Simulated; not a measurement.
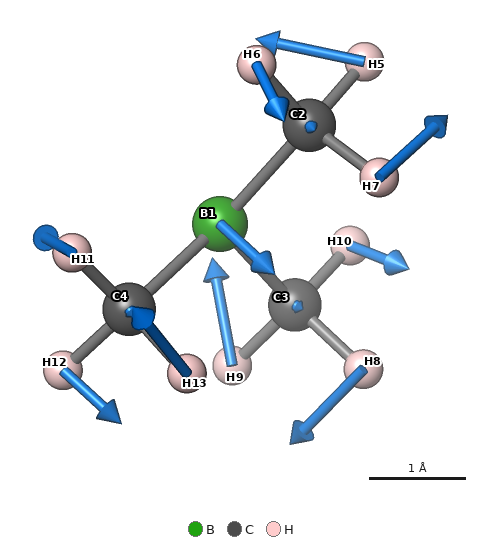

A relaxation of C3H9B. The starting structure is drawn; blue arrows show the displacements, magnified 2 times. The two geometries are superimposed by the best rigid fit.

A ball-and-stick model, seen from a free direction.



Theory: RKS PBE0-D4/def2-TZVP. Settings: force threshold 0.005 eV/Å; at most 200 steps.

Which element moves most?

Hydrogen: up to 0.63 Å, against 0.46 Å for boron.

Describe the change and its energy.

The largest moves after the best rigid fit, 0.63 Å, are those of H7, H8 and H13. Largest moves by element: H 0.63 Å, B 0.46 Å, C 0.06 Å. Among the contacts that change: B1–C2 1.616 → 1.569 Å, C2–H6 1.099 → 1.092 Å. Bond angles that change, for instance: C2–B1–C3 113.9° → 120.0°, B1–C3–H9 113.5° → 109.7°, B1–C2–H5 113.5° → 109.7°. The energy falls by 16.4 kcal/mol in 20 accepted moves (25 points after the start). The largest force component goes from 4.3 to 0.0014 eV/Å. The line search rejected the trial steps at points 3, 10, 13, 16, 24 of the run, counted from 0. The forces were under the threshold at step 6 (counted from 0), but the run went on from there.

Timing: the PBE0-D4/def2-TZVP relaxation behind this (13 atoms in its input) took 17 s of wall time on 8 threads of Intel Xeon 6975P-C. Launch command: `dft run in.yaml --threads 8 --pin off --events-out ev --progress --plain --max-ram 19148MiB`. The host was shared, so the time is rough. The program was a development build.
